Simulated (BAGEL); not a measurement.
# SiH4 (SMILES [H][Si]([H])([H])[H]): NEVPT2(8,8)/6-31G(d) (density fitting with cc-pvqz-jkfit, spherical functions)

What is the vertical ionisation energy of SiH4 at NEVPT2(8,8)/6-31G* (density fitting with cc-pvqz-jkfit, spherical functions)? 

The calculation is run with BAGEL 1.2.2.

2 further runs of the same task are left out: 2 set aside as unsound or not needed.

## 1. The system as given

The species is SiH4 (5 atoms), meant as a singlet with charge 0. As SMILES, `[H][Si]([H])([H])[H]`. Geometry: relaxed at GFN2-xTB.

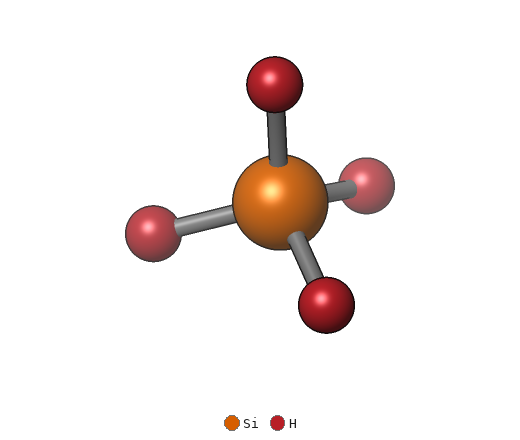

The structure, seen from a chosen angle (silicon orange, hydrogen red).

## 2. The energy at NEVPT2(8,8)/6-31G(d) (density fitting with cc-pvqz-jkfit, spherical functions)

File job.json:

```json
{ "bagel" : [

{
  "title" : "molecule",
  "basis" : "6-31gs.json",
  "df_basis" : "cc-pvqz-jkfit",
  "angstrom" : true,
  "geometry" : [
    { "atom" : "Si", "xyz" : [       0.000060,      -0.000040,       0.000090 ] },
    { "atom" : "H", "xyz" : [       0.011300,      -0.019430,       1.460880 ] },
    { "atom" : "H", "xyz" : [       1.373450,       0.011260,      -0.497760 ] },
    { "atom" : "H", "xyz" : [      -0.696580,       1.196700,      -0.465720 ] },
    { "atom" : "H", "xyz" : [      -0.688230,      -1.188490,      -0.497490 ] }
  ]
},

{ "title" : "hf" },

{ "title" : "casscf", "nstate" : 1, "nact" : 8, "nclosed" : 5, "maxiter" : 200, "natocc" : true },

{ "title" : "nevpt2", "nstate" : 1, "nact" : 8, "nclosed" : 5, "maxiter" : 200, "natocc" : true, "ncore" : 5 }

]}
```

The basis set 6-31G* is read from a file made from the Basis Set Exchange's data (not shown).

The run is started by

```console
$ BAGEL_NUM_THREADS=1 BAGEL job.json > job.out
```

Standard output:

```text
* using 1 threads per process

  ===============================================================
  ===============================================================

  *** Geometry ***

  { "atom" : "Si", "xyz" : [      0.000113,     -0.000076,      0.000170 ] },
  { "atom" : "H", "xyz" : [      0.021354,     -0.036717,      2.760663 ] },
  { "atom" : "H", "xyz" : [      2.595444,      0.021278,     -0.940630 ] },
  { "atom" : "H", "xyz" : [     -1.316345,      2.261435,     -0.880083 ] },
  { "atom" : "H", "xyz" : [     -1.300566,     -2.245921,     -0.940120 ] },

  Number of auxiliary basis functions:      352

  Since a DF basis is specified, we compute 2- and 3-index integrals:
    o Being stored without compression. Storage requirement is 0.002 GB

  Number of basis functions:       26
  Number of electrons      :       18

    * METHOD: MOLECULE                             0.19

  *** RHF ***

  === Nuclear Repulsion ===
    21.6157469465

      * DIIS with orbital gradients will be used.

  === RHF iteration (6-31gs.json) ===
      0       -291.20133282          0.01518777           0.01
      1       -291.22191770          0.00412127           0.01
      2       -291.22366657          0.00041240           0.01
      3       -291.22368767          0.00008282           0.01
      4       -291.22368900          0.00000917           0.01
      5       -291.22368902          0.00000036           0.01
      6       -291.22368902          0.00000002           0.01
      7       -291.22368902          0.00000000           0.01
    * SCF iteration converged.

    * Permanent dipole moment:
           (   -0.000157,     0.000149,    -0.000224) a.u.

    * METHOD: HF                                   0.17

  ---------------------------
      CASSCF calculation
  ---------------------------

    * nstate   :      1
    * nclosed  :      5
    * nact     :      8
    * nvirt    :     13
  === CASSCF iteration (6-31gs.json) ===

    * Using the second-order algorithm

      0  0      -291.23240957     1.46e-03      0.12

      1  0      -291.25957708     4.61e-03      0.14

      2  0      -291.27586866     1.14e-03      0.12

      3  0      -291.27850815     1.14e-03      0.13

      4  0      -291.27896054     7.49e-04      0.13

      5  0      -291.27904426     3.82e-04      0.13

      6  0      -291.27905957     1.76e-04      0.13

      7  0      -291.27906233     7.74e-05      0.13

      8  0      -291.27906283     3.34e-05      0.15

      9  0      -291.27906291     1.42e-05      0.10

     10  0      -291.27906293     6.03e-06      0.13

     11  0      -291.27906293     2.55e-06      0.16

     12  0      -291.27906293     1.07e-06      0.16

     13  0      -291.27906293     4.53e-07      0.15

     14  0      -291.27906293     1.91e-07      0.15

     15  0      -291.27906293     8.03e-08      0.15

     16  0      -291.27906293     3.38e-08      0.15

     17  0      -291.27906293     1.43e-08      0.13

     18  0      -291.27906293     6.00e-09      0.13

    * Second-order optimization converged. *

     guess   0:   closed 1111....             open ........

  === FCI iteration ===

      0  0      -291.22313596     4.16e-03      0.00
      1  0      -291.27713928     1.02e-03      0.00
      2  0      -291.27899853     2.00e-04      0.00
      3  0      -291.27906090     3.73e-05      0.00
      4  0      -291.27906287     6.01e-06      0.00
      5  0      -291.27906293     1.33e-06      0.00
      6  0      -291.27906293     2.88e-07      0.00
      7  0      -291.27906293     5.70e-08      0.00
      8  0      -291.27906293     1.38e-08      0.00
      9  0      -291.27906293     3.01e-09      0.00
     10  0      -291.27906293     4.97e-10      0.00
     11  0      -291.27906293     1.06e-10      0.00
     12  0 *    -291.27906293     1.54e-11      0.00

     * ci vector, state   0, <S^2> = 0.0000
       2222....     0.9815229871
       222..2..    -0.0507561044
       2.22...2    -0.0502038095

    * METHOD: CASSCF                               2.69

    * freezing 5 orbitals

  === DF-NEVPT2 calculation ===

    * 3-index integral transformation done
    * assembly done

      NEVPT2 correlation energy:   -0.0345523883      0.02

          (+0)      0.0000000000
          (+0)'     0.0000000000
          (+1)      0.0000000000
          (+1)'     0.0000000000
          (+2)      0.0000000000
          (-1)      0.0000000000
          (-1)'    -0.0149519922
          (-2)     -0.0196003961

      NEVPT2 total energy:       -291.3136153217

    * METHOD: NEVPT2                              28.09

  ===============================================================
```

Run time: 32 s. Hardware: 1 thread of Intel Xeon at 2.50GHz (Skylake/Cascade Lake), shared host; peak memory 0.54 GiB.

## 3. The doublet cation, same level

File job.json:

```json
{ "bagel": [

{
  "title": "molecule",
  "basis": "6-31gs.json",
  "df_basis": "cc-pvqz-jkfit",
  "angstrom": true,
  "geometry": [
    { "atom": "Si", "xyz": [       0.000060,      -0.000040,       0.000090 ] },
    { "atom": "H", "xyz": [       0.011300,      -0.019430,       1.460880 ] },
    { "atom": "H", "xyz": [       1.373450,       0.011260,      -0.497760 ] },
    { "atom": "H", "xyz": [      -0.696580,       1.196700,      -0.465720 ] },
    { "atom": "H", "xyz": [      -0.688230,      -1.188490,      -0.497490 ] }
  ]
},

{ "title": "hf", "charge": 2 },

{ "title": "casscf", "nstate": 1, "nact": 8, "nclosed": 5, "charge": 1, "nspin": 1, "maxiter": 200, "natocc": true },

{
  "title": "nevpt2",
  "nstate": 1,
  "nact": 8,
  "nclosed": 5,
  "charge": 1,
  "nspin": 1,
  "maxiter": 200,
  "natocc": true,
  "ncore": 5
}

]}
```

The basis set 6-31G* is read from a file made from the Basis Set Exchange's data (not shown).

The run is started by

```console
$ BAGEL_NUM_THREADS=1 BAGEL job.json > job.out
```

Standard output:

```text
* using 1 threads per process

  ===============================================================
  ===============================================================

  *** Geometry ***

  { "atom" : "Si", "xyz" : [      0.000113,     -0.000076,      0.000170 ] },
  { "atom" : "H", "xyz" : [      0.021354,     -0.036717,      2.760663 ] },
  { "atom" : "H", "xyz" : [      2.595444,      0.021278,     -0.940630 ] },
  { "atom" : "H", "xyz" : [     -1.316345,      2.261435,     -0.880083 ] },
  { "atom" : "H", "xyz" : [     -1.300566,     -2.245921,     -0.940120 ] },

  Number of auxiliary basis functions:      352

  Since a DF basis is specified, we compute 2- and 3-index integrals:
    o Being stored without compression. Storage requirement is 0.002 GB

  Number of basis functions:       26
  Number of electrons      :       18

    * METHOD: MOLECULE                             0.13

  *** RHF ***

  === Nuclear Repulsion ===
    21.6157469465

      * DIIS with orbital gradients will be used.

  === RHF iteration (6-31gs.json) ===
      0       -289.78642941          0.03341291           0.01
      1       -289.90396815          0.00868559           0.01
      2       -289.90982707          0.00366998           0.01
      3       -289.91328652          0.00386901           0.01
      4       -289.91330754          0.00387449           0.01
      5       -289.90657195          0.00211264           0.01
[... 17 lines of this table left out ...]
     23       -289.90604466          0.00000001           0.01
     24       -289.90604466          0.00000001           0.01
    * SCF iteration converged.

    * Permanent dipole moment:
           (    0.579431,    -0.995298,    -0.135807) a.u.

    * METHOD: HF                                   0.31

  ---------------------------
      CASSCF calculation
  ---------------------------

    * nstate   :      1
    * nclosed  :      5
    * nact     :      8
    * nvirt    :     13
  === CASSCF iteration (6-31gs.json) ===

    * Using the second-order algorithm

      0  0      -290.78530137     1.87e-02      0.14

      1  0      -290.81761849     3.91e-03      0.18

      2  0      -290.83066306     1.09e-03      0.17

[... 97 lines of this table left out ...]

     52  0      -290.83191197     9.66e-09      0.18

    * Second-order optimization converged. *

     guess   0:   closed 111.....             open ...1....

  === FCI iteration ===

      0  0      -290.77276044     4.38e-03      0.00
      1  0      -290.82733771     1.34e-03      0.00
      2  0      -290.83143512     4.11e-04      0.00
      3  0      -290.83183879     1.37e-04      0.00
      4  0      -290.83190221     6.55e-05      0.00
      5  0      -290.83191114     2.00e-05      0.00
[... 12 lines of this table left out ...]
     18  0      -290.83191197     2.24e-10      0.00
     19  0 *    -290.83191197     9.51e-11      0.00

     * ci vector, state   0, <S^2> = 0.7500
       222a....    -0.9751246093
       a22b...a     0.0612810850
       2.2a..2.    -0.0585647290
       22.a.2..    -0.0584768607

    * METHOD: CASSCF                               8.28

    * freezing 5 orbitals

  === DF-NEVPT2 calculation ===

    * 3-index integral transformation done
    * assembly done

      NEVPT2 correlation energy:   -0.0297759612      0.02

          (+0)      0.0000000000
          (+0)'     0.0000000000
          (+1)      0.0000000000
          (+1)'     0.0000000000
          (+2)      0.0000000000
          (-1)      0.0000000000
          (-1)'    -0.0165253409
          (-2)     -0.0132506203

      NEVPT2 total energy:       -290.8616879326

    * METHOD: NEVPT2                              26.58

  ===============================================================
```

Run time: 36 s. Hardware: 1 thread of Intel Xeon at 2.50GHz (Skylake/Cascade Lake), shared host; peak memory 0.53 GiB.

## 4. Results

Level: NEVPT2(8,8)/6-31G* (density fitting with cc-pvqz-jkfit, spherical functions), 5 core orbitals frozen.

| quantity | value |
| --- | --- |
| singlet SiH4: total energy | -291.31362 Eh |
| doublet cation: total energy | -290.86169 Eh |
| vertical ionisation energy (to the doublet cation) | 12.298 eV |

What this shows: Removing an electron at fixed nuclei costs 12.30 eV (284 kcal/mol).
